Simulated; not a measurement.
# Run report: Si2H4ClF3, molecular dynamics (part 1 of 3)

System: Si2H4ClF3.
Method: RKS r2SCAN-D4/def2-SVP.

It belongs to a series of runs on one base structure; here: dynamics from the highest image of the converged band. Figures and captions count atoms from 1; the log counts them from 0 in places.

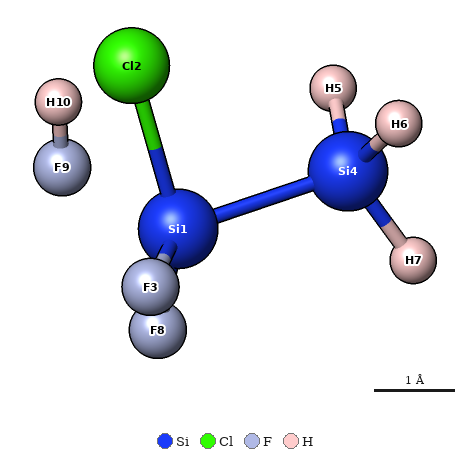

The starting structure (ball-and-stick view, seen on its broad side; atoms are numbered from 1 in the order of the input). Bond lengths as drawn: Cl–Si 2.31 Å, F–H 1.00 Å, F–Si 1.62 to 1.63 Å, H–Si 1.49 Å and Si–Si 2.33 Å.

Input
```yaml
crystal:
  periodic: [false, false, false]
  atoms:
    - { symbol: Si, position_ang: [-0.165822, 0.049264, 0.053116] }
    - { symbol: Cl, position_ang: [-0.488476, 0.743439, 2.236321] }
    - { symbol: F, position_ang: [1.402301, -0.210566, 0.347499] }
    - { symbol: Si, position_ang: [-0.987625, 2.039866, -0.824235] }
    - { symbol: H, position_ang: [-2.432756, 2.085426, -0.452312] }
    - { symbol: H, position_ang: [-0.261541, 3.177439, -0.192936] }
    - { symbol: H, position_ang: [-0.846387, 2.069236, -2.308294] }
    - { symbol: F, position_ang: [-0.347119, -1.018416, -1.1645] }
    - { symbol: F, position_ang: [-1.595212, -1.137092, 0.857576] }
    - { symbol: H, position_ang: [-1.544663, -0.645995, 1.725863] }
basis:
  gaussian: { orbitals: def2-SVP }
hamiltonian:
  xc: r2scan
  dispersion: d4
md:
  timestep: 0.5
  n_steps: 200
  ensemble: nve
  temperature: 100.0
  initial_velocities: maxwell_boltzmann
  seed: 4794
```

Run on 4 threads of Arm Neoverse V1, 24 GiB of memory available, shared host.

Launched with:
```bash
dft run input.yaml --threads 4 --pin off --max-ram 5120MiB --backend cpu --events-out ev --progress --plain --runs-dir out
```

Output
```
Engine: dft, aarch64-unknown-linux-gnu
Functional definition: r2SCAN
  parameter k0 = 0.174
  parameter k1 = 0.065
  parameter a1 = 4.9479
  exchange = r2scan_x(k0 = k0, k1 = k1, a1 = a1)
  correlation = r2scan_c
1263 factors; their error is unknown
mean field evaluation 1: about -36472.8392 eV, gradient 4.8e1 eV
mean field evaluation 2: about -36465.3031 eV, gradient 8.5e1 eV
mean field evaluation 4: about -36476.4869 eV, gradient 2.5e0 eV
mean field evaluation 8: about -36476.5038 eV, gradient 8.0e-2 eV
mean field evaluation 16: about -36476.4009 eV, gradient 3.0e-5 eV
mean field -36476.40088836 eV, -1340.4830080548 hartree, gradient 3.0e-5 eV, S^2 0.000000; 0 other end points of the search recorded, 0 dependent functions left out
the calculation of the forces begins
reference -36476.40089736 eV, -1340.4830083853 hartree; 38, 38 occupied and 78, 78 virtual orbitals, 1263 factors
md step     0: t =     0.00 fs  T =   100.0 K  F+E_penalty+E_count = -36476.46438140 eV  E_kin = 0.103408 eV  conserved = -36476.36097340 eV  (27 SCF iters)
these checks for a lower state are left out or cut short: starts, cluster_reference, orbital_swaps, neighbouring_geometries, increment
1263 factors; their error is unknown
mean field -36476.39899183 eV, -1340.4829383585 hartree, gradient 1.2e-5 eV, S^2 0.000000; 0 other end points of the search recorded, 0 dependent functions left out
the calculation of the forces begins
reference -36476.39900082 eV, -1340.4829386889 hartree; 38, 38 occupied and 78, 78 virtual orbitals, 1263 factors
md step     1: t =     0.50 fs  T =    98.2 K  F+E_penalty+E_count = -36476.46249462 eV  E_kin = 0.101555 eV  conserved = -36476.36093973 eV  (31 SCF iters)
[... from here on the SCF iterations and repeated set-up lines of each step are left out, up to the last step ...]
md step     2: t =     1.00 fs  T =    93.2 K  F+E_penalty+E_count = -36476.45728093 eV  E_kin = 0.096407 eV  conserved = -36476.36087436 eV  (32 SCF iters)
md step     3: t =     1.50 fs  T =    86.0 K  F+E_penalty+E_count = -36476.44973609 eV  E_kin = 0.088944 eV  conserved = -36476.36079212 eV  (32 SCF iters)
md step     4: t =     2.00 fs  T =    77.8 K  F+E_penalty+E_count = -36476.44113235 eV  E_kin = 0.080423 eV  conserved = -36476.36070950 eV  (32 SCF iters)
md step     5: t =     2.50 fs  T =    69.7 K  F+E_penalty+E_count = -36476.43276431 eV  E_kin = 0.072125 eV  conserved = -36476.36063911 eV  (32 SCF iters)
md step     6: t =     3.00 fs  T =    63.0 K  F+E_penalty+E_count = -36476.42574495 eV  E_kin = 0.065155 eV  conserved = -36476.36059035 eV  (31 SCF iters)
md step     7: t =     3.50 fs  T =    58.3 K  F+E_penalty+E_count = -36476.42085627 eV  E_kin = 0.060289 eV  conserved = -36476.36056740 eV  (33 SCF iters)
md step     8: t =     4.00 fs  T =    56.0 K  F+E_penalty+E_count = -36476.41846383 eV  E_kin = 0.057891 eV  conserved = -36476.36057277 eV  (31 SCF iters)
md step     9: t =     4.50 fs  T =    56.0 K  F+E_penalty+E_count = -36476.41848204 eV  E_kin = 0.057877 eV  conserved = -36476.36060533 eV  (32 SCF iters)
md step    10: t =     5.00 fs  T =    57.8 K  F+E_penalty+E_count = -36476.42039549 eV  E_kin = 0.059736 eV  conserved = -36476.36065954 eV  (31 SCF iters)
md step    11: t =     5.50 fs  T =    60.5 K  F+E_penalty+E_count = -36476.42334079 eV  E_kin = 0.062612 eV  conserved = -36476.36072831 eV  (31 SCF iters)
md step    12: t =     6.00 fs  T =    63.3 K  F+E_penalty+E_count = -36476.42624045 eV  E_kin = 0.065441 eV  conserved = -36476.36079903 eV  (32 SCF iters)
md step    13: t =     6.50 fs  T =    64.9 K  F+E_penalty+E_count = -36476.42799948 eV  E_kin = 0.067142 eV  conserved = -36476.36085728 eV  (31 SCF iters)
md step    14: t =     7.00 fs  T =    64.6 K  F+E_penalty+E_count = -36476.42773572 eV  E_kin = 0.066848 eV  conserved = -36476.36088770 eV  (32 SCF iters)
md step    15: t =     7.50 fs  T =    62.0 K  F+E_penalty+E_count = -36476.42501076 eV  E_kin = 0.064130 eV  conserved = -36476.36088050 eV  (31 SCF iters)
md step    16: t =     8.00 fs  T =    57.2 K  F+E_penalty+E_count = -36476.41998591 eV  E_kin = 0.059152 eV  conserved = -36476.36083361 eV  (31 SCF iters)
md step    17: t =     8.50 fs  T =    50.9 K  F+E_penalty+E_count = -36476.41343879 eV  E_kin = 0.052681 eV  conserved = -36476.36075757 eV  (28 SCF iters)
md step    18: t =     9.00 fs  T =    44.4 K  F+E_penalty+E_count = -36476.40659055 eV  E_kin = 0.045917 eV  conserved = -36476.36067358 eV  (31 SCF iters)
md step    19: t =     9.50 fs  T =    38.8 K  F+E_penalty+E_count = -36476.40077540 eV  E_kin = 0.040169 eV  conserved = -36476.36060594 eV  (25 SCF iters)
md step    20: t =    10.00 fs  T =    35.3 K  F+E_penalty+E_count = -36476.39706552 eV  E_kin = 0.036493 eV  conserved = -36476.36057246 eV  (23 SCF iters)
md step    21: t =    10.50 fs  T =    34.3 K  F+E_penalty+E_count = -36476.39599743 eV  E_kin = 0.035420 eV  conserved = -36476.36057751 eV  (25 SCF iters)
md step    22: t =    11.00 fs  T =    35.7 K  F+E_penalty+E_count = -36476.39749975 eV  E_kin = 0.036887 eV  conserved = -36476.36061275 eV  (32 SCF iters)
md step    23: t =    11.50 fs  T =    39.0 K  F+E_penalty+E_count = -36476.40101583 eV  E_kin = 0.040352 eV  conserved = -36476.36066338 eV  (31 SCF iters)
md step    24: t =    12.00 fs  T =    43.5 K  F+E_penalty+E_count = -36476.40572978 eV  E_kin = 0.045014 eV  conserved = -36476.36071528 eV  (31 SCF iters)
md step    25: t =    12.50 fs  T =    48.4 K  F+E_penalty+E_count = -36476.41078994 eV  E_kin = 0.050031 eV  conserved = -36476.36075879 eV  (32 SCF iters)
md step    26: t =    13.00 fs  T =    52.9 K  F+E_penalty+E_count = -36476.41546779 eV  E_kin = 0.054679 eV  conserved = -36476.36078905 eV  (32 SCF iters)
md step    27: t =    13.50 fs  T =    56.5 K  F+E_penalty+E_count = -36476.41924331 eV  E_kin = 0.058439 eV  conserved = -36476.36080446 eV  (32 SCF iters)
md step    28: t =    14.00 fs  T =    59.0 K  F+E_penalty+E_count = -36476.42183629 eV  E_kin = 0.061031 eV  conserved = -36476.36080525 eV  (32 SCF iters)
md step    29: t =    14.50 fs  T =    60.4 K  F+E_penalty+E_count = -36476.42320334 eV  E_kin = 0.062410 eV  conserved = -36476.36079329 eV  (32 SCF iters)
md step    30: t =    15.00 fs  T =    60.7 K  F+E_penalty+E_count = -36476.42350850 eV  E_kin = 0.062737 eV  conserved = -36476.36077187 eV  (33 SCF iters)
md step    31: t =    15.50 fs  T =    60.3 K  F+E_penalty+E_count = -36476.42307048 eV  E_kin = 0.062325 eV  conserved = -36476.36074547 eV  (33 SCF iters)
md step    32: t =    16.00 fs  T =    59.5 K  F+E_penalty+E_count = -36476.42229056 eV  E_kin = 0.061571 eV  conserved = -36476.36071998 eV  (33 SCF iters)
md step    33: t =    16.50 fs  T =    58.9 K  F+E_penalty+E_count = -36476.42156548 eV  E_kin = 0.060866 eV  conserved = -36476.36069965 eV  (32 SCF iters)
md step    34: t =    17.00 fs  T =    58.5 K  F+E_penalty+E_count = -36476.42120674 eV  E_kin = 0.060518 eV  conserved = -36476.36068924 eV  (32 SCF iters)
md step    35: t =    17.50 fs  T =    58.7 K  F+E_penalty+E_count = -36476.42137241 eV  E_kin = 0.060681 eV  conserved = -36476.36069105 eV  (32 SCF iters)
md step    36: t =    18.00 fs  T =    59.3 K  F+E_penalty+E_count = -36476.42203594 eV  E_kin = 0.061331 eV  conserved = -36476.36070468 eV  (28 SCF iters)
md step    37: t =    18.50 fs  T =    60.2 K  F+E_penalty+E_count = -36476.42299932 eV  E_kin = 0.062275 eV  conserved = -36476.36072476 eV  (32 SCF iters)
md step    38: t =    19.00 fs  T =    61.1 K  F+E_penalty+E_count = -36476.42396282 eV  E_kin = 0.063218 eV  conserved = -36476.36074527 eV  (32 SCF iters)
md step    39: t =    19.50 fs  T =    61.8 K  F+E_penalty+E_count = -36476.42462860 eV  E_kin = 0.063870 eV  conserved = -36476.36075867 eV  (32 SCF iters)
md step    40: t =    20.00 fs  T =    61.9 K  F+E_penalty+E_count = -36476.42481689 eV  E_kin = 0.064059 eV  conserved = -36476.36075833 eV  (32 SCF iters)
md step    41: t =    20.50 fs  T =    61.7 K  F+E_penalty+E_count = -36476.42454947 eV  E_kin = 0.063804 eV  conserved = -36476.36074508 eV  (32 SCF iters)
md step    42: t =    21.00 fs  T =    61.2 K  F+E_penalty+E_count = -36476.42404229 eV  E_kin = 0.063316 eV  conserved = -36476.36072604 eV  (32 SCF iters)
md step    43: t =    21.50 fs  T =    60.8 K  F+E_penalty+E_count = -36476.42359574 eV  E_kin = 0.062883 eV  conserved = -36476.36071297 eV  (30 SCF iters)
md step    44: t =    22.00 fs  T =    60.6 K  F+E_penalty+E_count = -36476.42341380 eV  E_kin = 0.062698 eV  conserved = -36476.36071627 eV  (31 SCF iters)
md step    45: t =    22.50 fs  T =    60.6 K  F+E_penalty+E_count = -36476.42344407 eV  E_kin = 0.062705 eV  conserved = -36476.36073926 eV  (31 SCF iters)
md step    46: t =    23.00 fs  T =    60.5 K  F+E_penalty+E_count = -36476.42333572 eV  E_kin = 0.062561 eV  conserved = -36476.36077438 eV  (32 SCF iters)
md step    47: t =    23.50 fs  T =    59.7 K  F+E_penalty+E_count = -36476.42256042 eV  E_kin = 0.061755 eV  conserved = -36476.36080523 eV  (32 SCF iters)
md step    48: t =    24.00 fs  T =    57.9 K  F+E_penalty+E_count = -36476.42065078 eV  E_kin = 0.059835 eV  conserved = -36476.36081624 eV  (31 SCF iters)
md step    49: t =    24.50 fs  T =    54.8 K  F+E_penalty+E_count = -36476.41743484 eV  E_kin = 0.056636 eV  conserved = -36476.36079926 eV  (32 SCF iters)
md step    50: t =    25.00 fs  T =    50.7 K  F+E_penalty+E_count = -36476.41315857 eV  E_kin = 0.052401 eV  conserved = -36476.36075743 eV  (32 SCF iters)
md step    51: t =    25.50 fs  T =    46.2 K  F+E_penalty+E_count = -36476.40844399 eV  E_kin = 0.047741 eV  conserved = -36476.36070258 eV  (31 SCF iters)
md step    52: t =    26.00 fs  T =    42.0 K  F+E_penalty+E_count = -36476.40411283 eV  E_kin = 0.043463 eV  conserved = -36476.36065025 eV  (31 SCF iters)
md step    53: t =    26.50 fs  T =    39.0 K  F+E_penalty+E_count = -36476.40095148 eV  E_kin = 0.040337 eV  conserved = -36476.36061405 eV  (32 SCF iters)
md step    54: t =    27.00 fs  T =    37.6 K  F+E_penalty+E_count = -36476.39950314 eV  E_kin = 0.038902 eV  conserved = -36476.36060160 eV  (28 SCF iters)
md step    55: t =    27.50 fs  T =    38.0 K  F+E_penalty+E_count = -36476.39994794 eV  E_kin = 0.039335 eV  conserved = -36476.36061335 eV  (31 SCF iters)
md step    56: t =    28.00 fs  T =    40.1 K  F+E_penalty+E_count = -36476.40209256 eV  E_kin = 0.041449 eV  conserved = -36476.36064364 eV  (31 SCF iters)
md step    57: t =    28.50 fs  T =    43.3 K  F+E_penalty+E_count = -36476.40545423 eV  E_kin = 0.044771 eV  conserved = -36476.36068341 eV  (31 SCF iters)
md step    58: t =    29.00 fs  T =    47.1 K  F+E_penalty+E_count = -36476.40939936 eV  E_kin = 0.048676 eV  conserved = -36476.36072303 eV  (31 SCF iters)
md step    59: t =    29.50 fs  T =    50.8 K  F+E_penalty+E_count = -36476.41329139 eV  E_kin = 0.052537 eV  conserved = -36476.36075485 eV  (32 SCF iters)
md step    60: t =    30.00 fs  T =    54.0 K  F+E_penalty+E_count = -36476.41661029 eV  E_kin = 0.055836 eV  conserved = -36476.36077460 eV  (31 SCF iters)
md step    61: t =    30.50 fs  T =    56.3 K  F+E_penalty+E_count = -36476.41902392 eV  E_kin = 0.058242 eV  conserved = -36476.36078157 eV  (31 SCF iters)
md step    62: t =    31.00 fs  T =    57.7 K  F+E_penalty+E_count = -36476.42040840 eV  E_kin = 0.059632 eV  conserved = -36476.36077675 eV  (32 SCF iters)
md step    63: t =    31.50 fs  T =    58.1 K  F+E_penalty+E_count = -36476.42083049 eV  E_kin = 0.060068 eV  conserved = -36476.36076242 eV  (32 SCF iters)
md step    64: t =    32.00 fs  T =    57.8 K  F+E_penalty+E_count = -36476.42050601 eV  E_kin = 0.059764 eV  conserved = -36476.36074244 eV  (32 SCF iters)
md step    65: t =    32.50 fs  T =    57.1 K  F+E_penalty+E_count = -36476.41974578 eV  E_kin = 0.059026 eV  conserved = -36476.36071998 eV  (32 SCF iters)
md step    66: t =    33.00 fs  T =    56.3 K  F+E_penalty+E_count = -36476.41890545 eV  E_kin = 0.058207 eV  conserved = -36476.36069833 eV  (32 SCF iters)
md step    67: t =    33.50 fs  T =    55.8 K  F+E_penalty+E_count = -36476.41833794 eV  E_kin = 0.057659 eV  conserved = -36476.36067921 eV  (31 SCF iters)
md step    68: t =    34.00 fs  T =    55.8 K  F+E_penalty+E_count = -36476.41835412 eV  E_kin = 0.057689 eV  conserved = -36476.36066480 eV  (31 SCF iters)
md step    69: t =    34.50 fs  T =    56.6 K  F+E_penalty+E_count = -36476.41918381 eV  E_kin = 0.058526 eV  conserved = -36476.36065782 eV  (32 SCF iters)
md step    70: t =    35.00 fs  T =    58.3 K  F+E_penalty+E_count = -36476.42093617 eV  E_kin = 0.060276 eV  conserved = -36476.36065998 eV  (32 SCF iters)
md step    71: t =    35.50 fs  T =    60.8 K  F+E_penalty+E_count = -36476.42356853 eV  E_kin = 0.062895 eV  conserved = -36476.36067362 eV  (31 SCF iters)
md step    72: t =    36.00 fs  T =    64.0 K  F+E_penalty+E_count = -36476.42686427 eV  E_kin = 0.066166 eV  conserved = -36476.36069786 eV  (28 SCF iters)
md step    73: t =    36.50 fs  T =    67.4 K  F+E_penalty+E_count = -36476.43044378 eV  E_kin = 0.069714 eV  conserved = -36476.36072976 eV  (32 SCF iters)
md step    74: t =    37.00 fs  T =    70.6 K  F+E_penalty+E_count = -36476.43381094 eV  E_kin = 0.073048 eV  conserved = -36476.36076332 eV  (31 SCF iters)
md step    75: t =    37.50 fs  T =    73.2 K  F+E_penalty+E_count = -36476.43644241 eV  E_kin = 0.075650 eV  conserved = -36476.36079219 eV  (31 SCF iters)
md step    76: t =    38.00 fs  T =    74.5 K  F+E_penalty+E_count = -36476.43789766 eV  E_kin = 0.077089 eV  conserved = -36476.36080823 eV  (31 SCF iters)
md step    77: t =    38.50 fs  T =    74.6 K  F+E_penalty+E_count = -36476.43793445 eV  E_kin = 0.077128 eV  conserved = -36476.36080685 eV  (32 SCF iters)
md step    78: t =    39.00 fs  T =    73.3 K  F+E_penalty+E_count = -36476.43658541 eV  E_kin = 0.075799 eV  conserved = -36476.36078656 eV  (31 SCF iters)
md step    79: t =    39.50 fs  T =    71.0 K  F+E_penalty+E_count = -36476.43417609 eV  E_kin = 0.073426 eV  conserved = -36476.36075000 eV  (31 SCF iters)
md step    80: t =    40.00 fs  T =    68.2 K  F+E_penalty+E_count = -36476.43127136 eV  E_kin = 0.070565 eV  conserved = -36476.36070623 eV  (31 SCF iters)
md step    81: t =    40.50 fs  T =    65.6 K  F+E_penalty+E_count = -36476.42854912 eV  E_kin = 0.067884 eV  conserved = -36476.36066502 eV  (32 SCF iters)
md step    82: t =    41.00 fs  T =    63.8 K  F+E_penalty+E_count = -36476.42664331 eV  E_kin = 0.066007 eV  conserved = -36476.36063622 eV  (31 SCF iters)
md step    83: t =    41.50 fs  T =    63.2 K  F+E_penalty+E_count = -36476.42599180 eV  E_kin = 0.065365 eV  conserved = -36476.36062680 eV  (31 SCF iters)
md step    84: t =    42.00 fs  T =    63.9 K  F+E_penalty+E_count = -36476.42673359 eV  E_kin = 0.066096 eV  conserved = -36476.36063777 eV  (31 SCF iters)
md step    85: t =    42.50 fs  T =    65.8 K  F+E_penalty+E_count = -36476.42868776 eV  E_kin = 0.068022 eV  conserved = -36476.36066529 eV  (32 SCF iters)
md step    86: t =    43.00 fs  T =    68.4 K  F+E_penalty+E_count = -36476.43141368 eV  E_kin = 0.070712 eV  conserved = -36476.36070149 eV  (31 SCF iters)
md step    87: t =    43.50 fs  T =    71.2 K  F+E_penalty+E_count = -36476.43433377 eV  E_kin = 0.073597 eV  conserved = -36476.36073672 eV  (32 SCF iters)
md step    88: t =    44.00 fs  T =    73.6 K  F+E_penalty+E_count = -36476.43688165 eV  E_kin = 0.076119 eV  conserved = -36476.36076263 eV  (31 SCF iters)
md step    89: t =    44.50 fs  T =    75.3 K  F+E_penalty+E_count = -36476.43863394 eV  E_kin = 0.077860 eV  conserved = -36476.36077382 eV  (32 SCF iters)
md step    90: t =    45.00 fs  T =    76.0 K  F+E_penalty+E_count = -36476.43939671 eV  E_kin = 0.078628 eV  conserved = -36476.36076866 eV  (28 SCF iters)
md step    91: t =    45.50 fs  T =    75.9 K  F+E_penalty+E_count = -36476.43923299 eV  E_kin = 0.078484 eV  conserved = -36476.36074902 eV  (32 SCF iters)
md step    92: t =    46.00 fs  T =    75.2 K  F+E_penalty+E_count = -36476.43843606 eV  E_kin = 0.077716 eV  conserved = -36476.36072003 eV  (33 SCF iters)
md step    93: t =    46.50 fs  T =    74.2 K  F+E_penalty+E_count = -36476.43745828 eV  E_kin = 0.076772 eV  conserved = -36476.36068633 eV  (33 SCF iters)
md step    94: t =    47.00 fs  T =    73.7 K  F+E_penalty+E_count = -36476.43682373 eV  E_kin = 0.076169 eV  conserved = -36476.36065446 eV  (33 SCF iters)
md step    95: t =    47.50 fs  T =    73.9 K  F+E_penalty+E_count = -36476.43703153 eV  E_kin = 0.076402 eV  conserved = -36476.36062969 eV  (33 SCF iters)
md step    96: t =    48.00 fs  T =    75.3 K  F+E_penalty+E_count = -36476.43847378 eV  E_kin = 0.077858 eV  conserved = -36476.36061596 eV  (32 SCF iters)
md step    97: t =    48.50 fs  T =    78.1 K  F+E_penalty+E_count = -36476.44137350 eV  E_kin = 0.080759 eV  conserved = -36476.36061463 eV  (32 SCF iters)
md step    98: t =    49.00 fs  T =    82.3 K  F+E_penalty+E_count = -36476.44575275 eV  E_kin = 0.085126 eV  conserved = -36476.36062656 eV  (31 SCF iters)
md step    99: t =    49.50 fs  T =    87.8 K  F+E_penalty+E_count = -36476.45142477 eV  E_kin = 0.090775 eV  conserved = -36476.36064953 eV  (31 SCF iters)
md step   100: t =    50.00 fs  T =    94.1 K  F+E_penalty+E_count = -36476.45801984 eV  E_kin = 0.097338 eV  conserved = -36476.36068161 eV  (32 SCF iters)
md step   101: t =    50.50 fs  T =   100.9 K  F+E_penalty+E_count = -36476.46502977 eV  E_kin = 0.104312 eV  conserved = -36476.36071823 eV  (32 SCF iters)
md step   102: t =    51.00 fs  T =   107.5 K  F+E_penalty+E_count = -36476.47187787 eV  E_kin = 0.111124 eV  conserved = -36476.36075426 eV  (32 SCF iters)
md step   103: t =    51.50 fs  T =   113.4 K  F+E_penalty+E_count = -36476.47800113 eV  E_kin = 0.117217 eV  conserved = -36476.36078428 eV  (32 SCF iters)
md step   104: t =    52.00 fs  T =   118.1 K  F+E_penalty+E_count = -36476.48293761 eV  E_kin = 0.122135 eV  conserved = -36476.36080214 eV  (31 SCF iters)
md step   105: t =    52.50 fs  T =   121.5 K  F+E_penalty+E_count = -36476.48641356 eV  E_kin = 0.125609 eV  conserved = -36476.36080499 eV  (31 SCF iters)
md step   106: t =    53.00 fs  T =   123.4 K  F+E_penalty+E_count = -36476.48840517 eV  E_kin = 0.127615 eV  conserved = -36476.36078985 eV  (31 SCF iters)
md step   107: t =    53.50 fs  T =   124.2 K  F+E_penalty+E_count = -36476.48917506 eV  E_kin = 0.128418 eV  conserved = -36476.36075712 eV  (32 SCF iters)
```

Run time: the r2SCAN-D4/def2-SVP dynamics run behind this (10 atoms in its input) needed 10 min of wall time on 4 threads of Arm Neoverse V1. The machine was shared, so the time is rough. The program was a development build.
